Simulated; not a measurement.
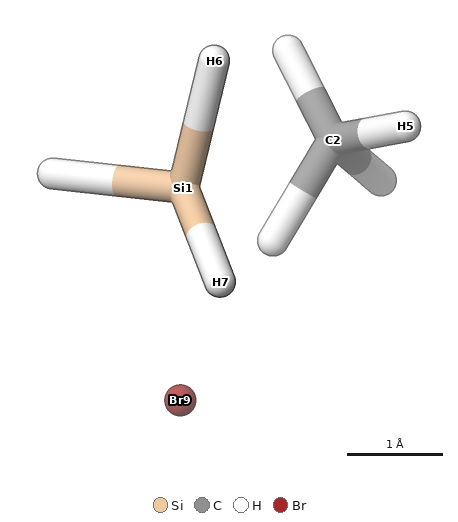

**Figure 1.** The starting structure (stick view, seen at a tilt; atoms are numbered from 1 in the order of the input). Bond lengths as drawn: C–H 1.10 to 1.24 Å and H–Si 1.48 to 1.51 Å.

# CH7BrSi: molecular dynamics (part 1 of 2)

The run: molecular dynamics of CH7BrSi. Method and program: RKS PBE0-D4/def2-SVP.

It belongs to a series of runs on one base structure; here: dynamics from the highest image of the converged band. Figures and captions count atoms from 1; the log counts them from 0 in places.

Log
```
Engine: dft, x86_64-unknown-linux-gnu
Functional definition: PBE0
  parameter a = 0.25
  parameter kappa = 0.804
  parameter beta = 0.06672455060314922
  exchange = (1 - a)*pbe_x(kappa = kappa, mu = beta*pi^2/3) + a*exact_x
  correlation = pbe_c(beta = beta)
1053 factors; integrals over basis functions are off by at most 4.8e-4 eV
mean field evaluation 1: about -79046.0217 eV, gradient 3.4e1 eV
mean field evaluation 2: about -79045.6331 eV, gradient 3.4e1 eV
mean field evaluation 4: about -79048.7190 eV, gradient 1.6e0 eV
mean field evaluation 8: about -79048.7293 eV, gradient 5.0e-2 eV
mean field -79048.72927490 eV, -2904.9872196995 hartree, gradient 2.7e-5 eV, S^2 0.000000; 0 other end points of the search recorded, 0 dependent functions left out
the calculation of the forces begins
reference -79048.72930103 eV, -2904.9872206598 hartree; 31, 31 occupied and 68, 68 virtual orbitals, 1053 factors
md step     0: t =     0.00 fs  T =   300.0 K  F+E_penalty+E_count = -79048.89310234 eV  E_kin = 0.310224 eV  conserved = -79048.58287834 eV  (25 SCF iters)
these checks for a lower state are left out or cut short: starts, cluster_reference, orbital_swaps, neighbouring_geometries, increment
1053 factors; integrals over basis functions are off by at most 4.8e-4 eV
mean field evaluation 16: about -79048.7127 eV, gradient 1.1e0 eV
mean field -79048.72024615 eV, -2904.9868878990 hartree, gradient 5.0e-5 eV, S^2 0.000000; 0 other end points of the search recorded, 0 dependent functions left out
the calculation of the forces begins
reference -79048.72027231 eV, -2904.9868888603 hartree; 31, 31 occupied and 68, 68 virtual orbitals, 1053 factors
md step     1: t =     0.50 fs  T =   291.4 K  F+E_penalty+E_count = -79048.88395775 eV  E_kin = 0.301338 eV  conserved = -79048.58261963 eV  (24 SCF iters)
[... from here on the SCF iterations and repeated set-up lines of each step are left out, up to the last step ...]
md step     2: t =     1.00 fs  T =   268.8 K  F+E_penalty+E_count = -79048.86013218 eV  E_kin = 0.277936 eV  conserved = -79048.58219618 eV  (24 SCF iters)
md step     3: t =     1.50 fs  T =   238.1 K  F+E_penalty+E_count = -79048.82795504 eV  E_kin = 0.246210 eV  conserved = -79048.58174479 eV  (24 SCF iters)
md step     4: t =     2.00 fs  T =   206.0 K  F+E_penalty+E_count = -79048.79439809 eV  E_kin = 0.213038 eV  conserved = -79048.58136056 eV  (24 SCF iters)
md step     5: t =     2.50 fs  T =   178.3 K  F+E_penalty+E_count = -79048.76550722 eV  E_kin = 0.184409 eV  conserved = -79048.58109847 eV  (24 SCF iters)
md step     6: t =     3.00 fs  T =   159.0 K  F+E_penalty+E_count = -79048.74544752 eV  E_kin = 0.164460 eV  conserved = -79048.58098711 eV  (24 SCF iters)
md step     7: t =     3.50 fs  T =   149.9 K  F+E_penalty+E_count = -79048.73599677 eV  E_kin = 0.154960 eV  conserved = -79048.58103700 eV  (21 SCF iters)
md step     8: t =     4.00 fs  T =   150.0 K  F+E_penalty+E_count = -79048.73636325 eV  E_kin = 0.155121 eV  conserved = -79048.58124236 eV  (25 SCF iters)
md step     9: t =     4.50 fs  T =   156.4 K  F+E_penalty+E_count = -79048.74331660 eV  E_kin = 0.161745 eV  conserved = -79048.58157209 eV  (25 SCF iters)
md step    10: t =     5.00 fs  T =   164.2 K  F+E_penalty+E_count = -79048.75175085 eV  E_kin = 0.169794 eV  conserved = -79048.58195690 eV  (25 SCF iters)
md step    11: t =     5.50 fs  T =   167.9 K  F+E_penalty+E_count = -79048.75585443 eV  E_kin = 0.173573 eV  conserved = -79048.58228095 eV  (24 SCF iters)
md step    12: t =     6.00 fs  T =   163.0 K  F+E_penalty+E_count = -79048.75096308 eV  E_kin = 0.168565 eV  conserved = -79048.58239797 eV  (25 SCF iters)
md step    13: t =     6.50 fs  T =   148.5 K  F+E_penalty+E_count = -79048.73578005 eV  E_kin = 0.153587 eV  conserved = -79048.58219307 eV  (25 SCF iters)
md step    14: t =     7.00 fs  T =   127.9 K  F+E_penalty+E_count = -79048.71397721 eV  E_kin = 0.132292 eV  conserved = -79048.58168491 eV  (25 SCF iters)
md step    15: t =     7.50 fs  T =   108.9 K  F+E_penalty+E_count = -79048.69369913 eV  E_kin = 0.112607 eV  conserved = -79048.58109170 eV  (25 SCF iters)
md step    16: t =     8.00 fs  T =   100.0 K  F+E_penalty+E_count = -79048.68413728 eV  E_kin = 0.103389 eV  conserved = -79048.58074861 eV  (22 SCF iters)
md step    17: t =     8.50 fs  T =   106.0 K  F+E_penalty+E_count = -79048.69051192 eV  E_kin = 0.109633 eV  conserved = -79048.58087853 eV  (23 SCF iters)
md step    18: t =     9.00 fs  T =   125.1 K  F+E_penalty+E_count = -79048.71082095 eV  E_kin = 0.129414 eV  conserved = -79048.58140646 eV  (25 SCF iters)
md step    19: t =     9.50 fs  T =   149.8 K  F+E_penalty+E_count = -79048.73694177 eV  E_kin = 0.154917 eV  conserved = -79048.58202430 eV  (25 SCF iters)
md step    20: t =    10.00 fs  T =   170.9 K  F+E_penalty+E_count = -79048.75917954 eV  E_kin = 0.176749 eV  conserved = -79048.58243053 eV  (25 SCF iters)
md step    21: t =    10.50 fs  T =   182.1 K  F+E_penalty+E_count = -79048.77084762 eV  E_kin = 0.188343 eV  conserved = -79048.58250451 eV  (24 SCF iters)
md step    22: t =    11.00 fs  T =   181.8 K  F+E_penalty+E_count = -79048.77027731 eV  E_kin = 0.187973 eV  conserved = -79048.58230445 eV  (24 SCF iters)
md step    23: t =    11.50 fs  T =   172.3 K  F+E_penalty+E_count = -79048.76012554 eV  E_kin = 0.178158 eV  conserved = -79048.58196796 eV  (25 SCF iters)
md step    24: t =    12.00 fs  T =   158.3 K  F+E_penalty+E_count = -79048.74535832 eV  E_kin = 0.163734 eV  conserved = -79048.58162413 eV  (24 SCF iters)
md step    25: t =    12.50 fs  T =   144.9 K  F+E_penalty+E_count = -79048.73124478 eV  E_kin = 0.149889 eV  conserved = -79048.58135595 eV  (25 SCF iters)
md step    26: t =    13.00 fs  T =   136.1 K  F+E_penalty+E_count = -79048.72198704 eV  E_kin = 0.140784 eV  conserved = -79048.58120284 eV  (25 SCF iters)
md step    27: t =    13.50 fs  T =   134.3 K  F+E_penalty+E_count = -79048.72001588 eV  E_kin = 0.138839 eV  conserved = -79048.58117668 eV  (25 SCF iters)
md step    28: t =    14.00 fs  T =   139.7 K  F+E_penalty+E_count = -79048.72574424 eV  E_kin = 0.144469 eV  conserved = -79048.58127514 eV  (25 SCF iters)
md step    29: t =    14.50 fs  T =   151.0 K  F+E_penalty+E_count = -79048.73758449 eV  E_kin = 0.156097 eV  conserved = -79048.58148734 eV  (24 SCF iters)
md step    30: t =    15.00 fs  T =   164.8 K  F+E_penalty+E_count = -79048.75215706 eV  E_kin = 0.170371 eV  conserved = -79048.58178614 eV  (25 SCF iters)
md step    31: t =    15.50 fs  T =   176.6 K  F+E_penalty+E_count = -79048.76478042 eV  E_kin = 0.182663 eV  conserved = -79048.58211739 eV  (24 SCF iters)
md step    32: t =    16.00 fs  T =   181.8 K  F+E_penalty+E_count = -79048.77041559 eV  E_kin = 0.188031 eV  conserved = -79048.58238477 eV  (25 SCF iters)
md step    33: t =    16.50 fs  T =   176.7 K  F+E_penalty+E_count = -79048.76521385 eV  E_kin = 0.182753 eV  conserved = -79048.58246105 eV  (24 SCF iters)
md step    34: t =    17.00 fs  T =   160.7 K  F+E_penalty+E_count = -79048.74846446 eV  E_kin = 0.166227 eV  conserved = -79048.58223761 eV  (24 SCF iters)
md step    35: t =    17.50 fs  T =   137.7 K  F+E_penalty+E_count = -79048.72411987 eV  E_kin = 0.142401 eV  conserved = -79048.58171896 eV  (24 SCF iters)
md step    36: t =    18.00 fs  T =   115.5 K  F+E_penalty+E_count = -79048.70051387 eV  E_kin = 0.119417 eV  conserved = -79048.58109735 eV  (25 SCF iters)
md step    37: t =    18.50 fs  T =   103.1 K  F+E_penalty+E_count = -79048.68731163 eV  E_kin = 0.106617 eV  conserved = -79048.58069494 eV  (25 SCF iters)
md step    38: t =    19.00 fs  T =   106.3 K  F+E_penalty+E_count = -79048.69067170 eV  E_kin = 0.109920 eV  conserved = -79048.58075179 eV  (22 SCF iters)
md step    39: t =    19.50 fs  T =   124.3 K  F+E_penalty+E_count = -79048.70971911 eV  E_kin = 0.128488 eV  conserved = -79048.58123089 eV  (25 SCF iters)
md step    40: t =    20.00 fs  T =   150.1 K  F+E_penalty+E_count = -79048.73708781 eV  E_kin = 0.155239 eV  conserved = -79048.58184892 eV  (25 SCF iters)
md step    41: t =    20.50 fs  T =   174.8 K  F+E_penalty+E_count = -79048.76309953 eV  E_kin = 0.180802 eV  conserved = -79048.58229781 eV  (26 SCF iters)
md step    42: t =    21.00 fs  T =   191.5 K  F+E_penalty+E_count = -79048.78041020 eV  E_kin = 0.197975 eV  conserved = -79048.58243499 eV  (24 SCF iters)
md step    43: t =    21.50 fs  T =   197.3 K  F+E_penalty+E_count = -79048.78634773 eV  E_kin = 0.204050 eV  conserved = -79048.58229762 eV  (24 SCF iters)
md step    44: t =    22.00 fs  T =   193.9 K  F+E_penalty+E_count = -79048.78255701 eV  E_kin = 0.200548 eV  conserved = -79048.58200888 eV  (24 SCF iters)
md step    45: t =    22.50 fs  T =   185.2 K  F+E_penalty+E_count = -79048.77322997 eV  E_kin = 0.191542 eV  conserved = -79048.58168777 eV  (24 SCF iters)
md step    46: t =    23.00 fs  T =   175.9 K  F+E_penalty+E_count = -79048.76327922 eV  E_kin = 0.181871 eV  conserved = -79048.58140787 eV  (24 SCF iters)
md step    47: t =    23.50 fs  T =   170.1 K  F+E_penalty+E_count = -79048.75710891 eV  E_kin = 0.175904 eV  conserved = -79048.58120466 eV  (24 SCF iters)
md step    48: t =    24.00 fs  T =   171.1 K  F+E_penalty+E_count = -79048.75797475 eV  E_kin = 0.176881 eV  conserved = -79048.58109375 eV  (24 SCF iters)
md step    49: t =    24.50 fs  T =   180.4 K  F+E_penalty+E_count = -79048.76768290 eV  E_kin = 0.186598 eV  conserved = -79048.58108454 eV  (25 SCF iters)
md step    50: t =    25.00 fs  T =   198.5 K  F+E_penalty+E_count = -79048.78641803 eV  E_kin = 0.205234 eV  conserved = -79048.58118446 eV  (24 SCF iters)
md step    51: t =    25.50 fs  T =   223.6 K  F+E_penalty+E_count = -79048.81264915 eV  E_kin = 0.231258 eV  conserved = -79048.58139117 eV  (24 SCF iters)
md step    52: t =    26.00 fs  T =   252.9 K  F+E_penalty+E_count = -79048.84322812 eV  E_kin = 0.261550 eV  conserved = -79048.58167788 eV  (24 SCF iters)
md step    53: t =    26.50 fs  T =   282.3 K  F+E_penalty+E_count = -79048.87388772 eV  E_kin = 0.291908 eV  conserved = -79048.58197973 eV  (24 SCF iters)
md step    54: t =    27.00 fs  T =   307.6 K  F+E_penalty+E_count = -79048.90031314 eV  E_kin = 0.318118 eV  conserved = -79048.58219513 eV  (24 SCF iters)
md step    55: t =    27.50 fs  T =   326.4 K  F+E_penalty+E_count = -79048.91972333 eV  E_kin = 0.337505 eV  conserved = -79048.58221822 eV  (24 SCF iters)
md step    56: t =    28.00 fs  T =   338.9 K  F+E_penalty+E_count = -79048.93242916 eV  E_kin = 0.350424 eV  conserved = -79048.58200547 eV  (24 SCF iters)
md step    57: t =    28.50 fs  T =   348.8 K  F+E_penalty+E_count = -79048.94235536 eV  E_kin = 0.360710 eV  conserved = -79048.58164534 eV  (24 SCF iters)
md step    58: t =    29.00 fs  T =   361.9 K  F+E_penalty+E_count = -79048.95557868 eV  E_kin = 0.374230 eV  conserved = -79048.58134844 eV  (24 SCF iters)
md step    59: t =    29.50 fs  T =   382.8 K  F+E_penalty+E_count = -79048.97711680 eV  E_kin = 0.395798 eV  conserved = -79048.58131883 eV  (24 SCF iters)
md step    60: t =    30.00 fs  T =   412.3 K  F+E_penalty+E_count = -79049.00791332 eV  E_kin = 0.426330 eV  conserved = -79048.58158325 eV  (24 SCF iters)
md step    61: t =    30.50 fs  T =   447.2 K  F+E_penalty+E_count = -79049.04442458 eV  E_kin = 0.462467 eV  conserved = -79048.58195724 eV  (24 SCF iters, 3 dispersion substeps)
md step    62: t =    31.00 fs  T =   482.6 K  F+E_penalty+E_count = -79049.08128748 eV  E_kin = 0.499094 eV  conserved = -79048.58219301 eV  (24 SCF iters, 3 dispersion substeps)
md step    63: t =    31.50 fs  T =   515.2 K  F+E_penalty+E_count = -79049.11496771 eV  E_kin = 0.532803 eV  conserved = -79048.58216468 eV  (24 SCF iters, 3 dispersion substeps)
md step    64: t =    32.00 fs  T =   545.2 K  F+E_penalty+E_count = -79049.14569811 eV  E_kin = 0.563765 eV  conserved = -79048.58193347 eV  (24 SCF iters, 3 dispersion substeps)
md step    65: t =    32.50 fs  T =   575.4 K  F+E_penalty+E_count = -79049.17669312 eV  E_kin = 0.595019 eV  conserved = -79048.58167385 eV  (24 SCF iters, 3 dispersion substeps)
md step    66: t =    33.00 fs  T =   609.3 K  F+E_penalty+E_count = -79049.21166108 eV  E_kin = 0.630115 eV  conserved = -79048.58154581 eV  (24 SCF iters, 3 dispersion substeps)
md step    67: t =    33.50 fs  T =   648.7 K  F+E_penalty+E_count = -79049.25244551 eV  E_kin = 0.670835 eV  conserved = -79048.58161038 eV  (24 SCF iters, 3 dispersion substeps)
md step    68: t =    34.00 fs  T =   692.6 K  F+E_penalty+E_count = -79049.29806758 eV  E_kin = 0.716243 eV  conserved = -79048.58182437 eV  (24 SCF iters, 3 dispersion substeps)
md step    69: t =    34.50 fs  T =   738.1 K  F+E_penalty+E_count = -79049.34530453 eV  E_kin = 0.763213 eV  conserved = -79048.58209132 eV  (24 SCF iters, 3 dispersion substeps)
md step    70: t =    35.00 fs  T =   781.1 K  F+E_penalty+E_count = -79049.39007235 eV  E_kin = 0.807744 eV  conserved = -79048.58232823 eV  (24 SCF iters, 3 dispersion substeps)
these checks for a lower state are left out or cut short: starts, cluster_reference, orbital_swaps, neighbouring_geometries, increment
1053 factors; integrals over basis functions are off by at most 8.8e-4 eV
mean field -79049.26150370 eV, -2905.0067787469 hartree, gradient 2.4e-5 eV, S^2 0.000000; 0 other end points of the search recorded, 0 dependent functions left out
the calculation of the forces begins
reference -79049.26152970 eV, -2905.0067797025 hartree; 31, 31 occupied and 68, 68 virtual orbitals, 1053 factors
1053 factors; integrals over basis functions are off by at most 8.8e-4 eV
mean field -79049.26150370 eV, -2905.0067787469 hartree, gradient 2.4e-5 eV, S^2 0.000000; 1 other end points of the search recorded, 0 dependent functions left out
the calculation of the forces begins
reference -79049.26152970 eV, -2905.0067797025 hartree; 31, 31 occupied and 68, 68 virtual orbitals, 1053 factors
md step    71: t =    35.50 fs  T =   818.3 K  F+E_penalty+E_count = -79049.42867783 eV  E_kin = 0.846178 eV  conserved = -79048.58249976 eV  (24 SCF iters, 3 dispersion substeps)
```

Time and hardware: a run of the PBE0-D4/def2-SVP dynamics calculation behind this (10 atoms in its input) needed 8.4 min on 2 threads of Arm Neoverse V1, with a peak memory of 0.21 GiB. The command was `dft run input.yaml --threads 2 --pin off --max-ram 3072MiB --backend cpu --events-out ev --progress --plain --runs-dir out`. The host was shared, so the time is rough. The program was a development build.
